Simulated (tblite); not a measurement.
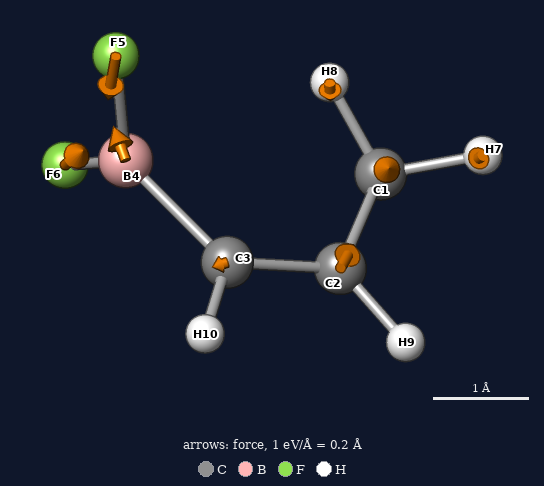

Starting geometry of C₃H₄BF₂ (multiplicity 2) with the computed forces as orange arrows. Style: ball-and-stick. Shown at a tilt.

Method: GFN2-xTB geometry optimisation, gas phase in tblite 0.8.0. 

Q: What follows when this structure is relaxed?

A: It isn't relaxed: the largest force vector, on C1, is 4.55 eV/Å. The final displacements follow the starting forces only in part (cosine between the two patterns 0.49). The atom that moves furthest after the best rigid fit is F5 (1.52 Å). Largest moves by element: F 1.52 Å, H 0.64 Å, C 0.19 Å, B 0.12 Å. Among the contacts that change: C1–C2 1.490 → 1.362 Å, B4–F5 1.455 → 1.328 Å, B4–F6 1.428 → 1.328 Å, C2–C3 1.342 → 1.399 Å. Bond angles that change, for instance: C2–C1–H7 105.1° → 121.1°, C2–C1–H8 108.5° → 121.4°, F5–B4–F6 125.1° → 113.2°. Among other motions, groups turn about C3–B4 by about 75°. After 74 geometry steps the energy has fallen by 1.895 eV. Cost: 0.21 s on 1 thread of Arm Neoverse V2, with other jobs on the host.
